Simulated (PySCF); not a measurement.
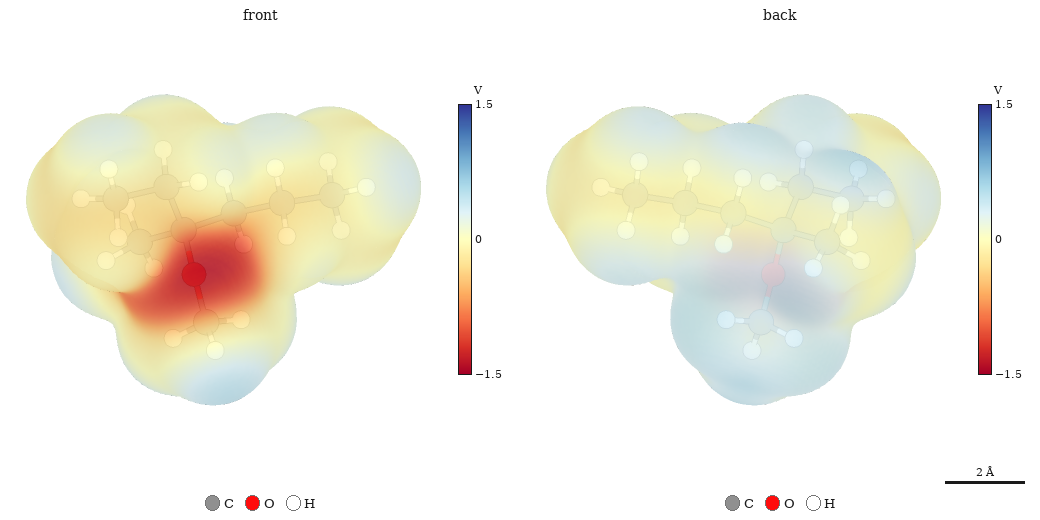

C₈H₁₈O. The electrostatic potential painted on the density surface at 0.001 e/bohr³, seen from the front and from behind; red is negative and blue positive.

Geometry: PBE0-D3(BJ)/def2-SVP.

These are results of PySCF, PBE0/pcSseg-1, SCF density, gas phase, non-relativistic, not measurements.

```yaml
atoms:
  - { symbol: C, position_ang: [3.1045, -0.3681, -0.8802] }
  - { symbol: C, position_ang: [1.8327, 0.1389, -0.2181] }
  - { symbol: C, position_ang: [0.6078, -0.0026, -1.1111] }
  - { symbol: C, position_ang: [-0.7440, 0.2850, -0.4350] }
  - { symbol: C, position_ang: [-1.8726, 0.0247, -1.4333] }
  - { symbol: C, position_ang: [-0.7944, 1.7259, 0.0866] }
  - { symbol: C, position_ang: [-2.1153, 2.1294, 0.7216] }
  - { symbol: O, position_ang: [-0.8981, -0.5103, 0.7379] }
  - { symbol: C, position_ang: [-1.0131, -1.8899, 0.5845] }
  - { symbol: H, position_ang: [3.0254, -1.4375, -1.1343] }
  - { symbol: H, position_ang: [3.9797, -0.2473, -0.2240] }
  - { symbol: H, position_ang: [3.3140, 0.1746, -1.8162] }
  - { symbol: H, position_ang: [1.9681, 1.1938, 0.0708] }
  - { symbol: H, position_ang: [1.6486, -0.4072, 0.7215] }
  - { symbol: H, position_ang: [0.5827, -1.0270, -1.5227] }
  - { symbol: H, position_ang: [0.6996, 0.6571, -1.9909] }
  - { symbol: H, position_ang: [-1.8692, 0.7952, -2.2184] }
  - { symbol: H, position_ang: [-1.7606, -0.9508, -1.9295] }
  - { symbol: H, position_ang: [-2.8522, 0.0459, -0.9350] }
  - { symbol: H, position_ang: [-0.5386, 2.4053, -0.7437] }
  - { symbol: H, position_ang: [0.0056, 1.8276, 0.8354] }
  - { symbol: H, position_ang: [-2.9340, 2.1836, -0.0117] }
  - { symbol: H, position_ang: [-2.3994, 1.4032, 1.4968] }
  - { symbol: H, position_ang: [-2.0348, 3.1194, 1.1949] }
  - { symbol: H, position_ang: [-1.9326, -2.1891, 0.0478] }
  - { symbol: H, position_ang: [-1.0557, -2.3237, 1.5938] }
  - { symbol: H, position_ang: [-0.1500, -2.3414, 0.0596] }
```

Where is the surface potential most negative and most positive?

The most negative region (about −1.3 V) lies over O8, the most positive (about +0.5 V) over the C and H atoms. O8 is a likely acceptor of a hydrogen bond.

Run time: the PBE0/pcSseg-1 NMR shielding run behind this (27 atoms in its input) took 58 s of wall time on one thread of Intel Xeon 6975P-C, with a peak memory of 1.3 GiB. The host was shared, so the time is rough.
